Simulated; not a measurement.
# BH5N2···HCl: what the fields show

The calculation's input:

```
crystal:
  periodic: [false, false, false]
  atoms:
    - { symbol: B, position_ang: [-0.02824, 0.651645, -0.558102] }
    - { symbol: Cl, position_ang: [0.010813, 0.126924, 2.477115] }
    - { symbol: "N", position_ang: [1.227335, 0.031227, -0.779308] }
    - { symbol: H, position_ang: [1.334229, -0.961203, -0.977533] }
    - { symbol: H, position_ang: [2.092855, 0.471139, -0.481636] }
    - { symbol: "N", position_ang: [-1.280217, 0.038353, -0.819019] }
    - { symbol: H, position_ang: [-1.390125, -0.946293, -1.049834] }
    - { symbol: H, position_ang: [-2.161101, 0.515268, -0.658273] }
    - { symbol: H, position_ang: [-0.030501, 1.806923, -0.220274] }
    - { symbol: H, position_ang: [-0.127448, 0.915916, 1.403164] }
basis:
  gaussian: { orbitals: "6-31G*" }
hamiltonian:
  xc: pbe
  dispersion: d4
relax:
  f_tol: 0.03
  max_steps: 50
output:
  orbitals: {}
```

Launched as:

```sh
dft run input.yaml --threads 1 --pin off --max-ram 2048MiB --backend cpu --events-out ev --progress --plain --runs-dir out
```

The fields are those of the run's last geometry, not of the input's.

Theory: RKS PBE-D4/6-31G*.

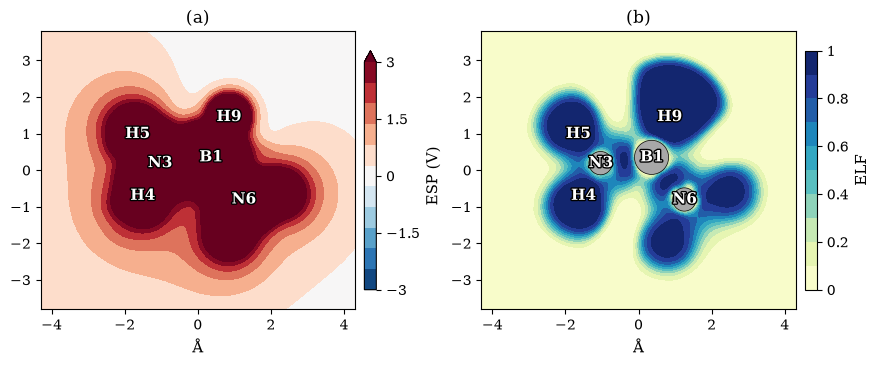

Figure 1. (a) electrostatic potential; (b) ELF on the plane of atoms N6, B1 and H9. Grey discs cover the atomic cores in the ELF map.

> Interpret the plot.

The plane passes through B, N and H nuclei.
B–N (1.41 Å): the ELF peaks at about 0.95 between the atoms, as expected for a polar covalent bond.
N–H (1.02 Å): the ELF climbs to about 1 towards the hydrogen, as it does in any bond to H (an ordinary covalent bond to hydrogen).
B–N (1.46 Å): the ELF peaks at about 0.95 between the atoms: a polar covalent bond.
B–H (1.20 Å): the ELF climbs to about 1 towards the hydrogen; an ordinary covalent bond to hydrogen.
The potential has no marked negative region in this plane.

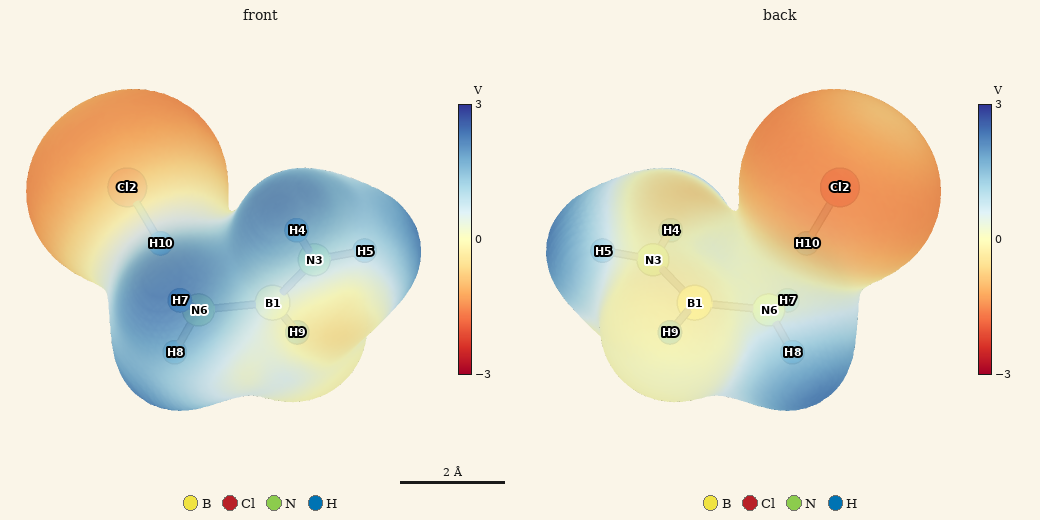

Figure 2. The electrostatic potential painted on the density surface at 0.002 e/bohr³, seen from the front and from behind; red is negative and blue positive.

> Where is the surface potential most negative and most positive?

The most negative region (about −1.5 V, or −35 kcal/mol for a unit charge) lies over Cl2, the most positive (about +2.3 V, or +53 kcal/mol for a unit charge) over H7 and H8.

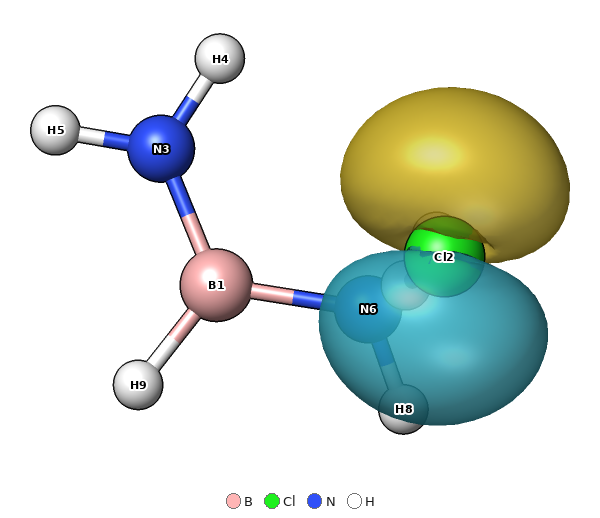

Figure 3. The HOMO−1 at ±0.15 Å⁻³ᐟ² (yellow and cyan are the two phases), seen at an oblique angle.

> Describe this orbital and give its energy.

Its weight (Hirshfeld) is mainly on Cl2 (about 95 %); largely a lone pair of Cl2. Its energy is −6.40 eV.

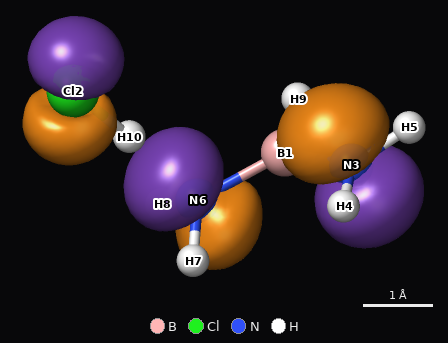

Figure 4. The HOMO at ±0.15 Å⁻³ᐟ² (orange and purple are the two phases), seen from one side.

> What is the character of this orbital?

It lies mainly on N3 (about 40 %), N6 (about 25 %), Cl2 (about 20 %) and B1 (about 5 %); largely a combination of lone pairs on N3, N6 and Cl2. Its energy is −6.25 eV.

Cost: the PBE-D4/6-31G* relaxation behind this (10 atoms in its input) took 45 s of wall time on one thread of Arm Neoverse V1, with a peak memory of 0.13 GiB. The host was shared with other jobs. The program was a development build.
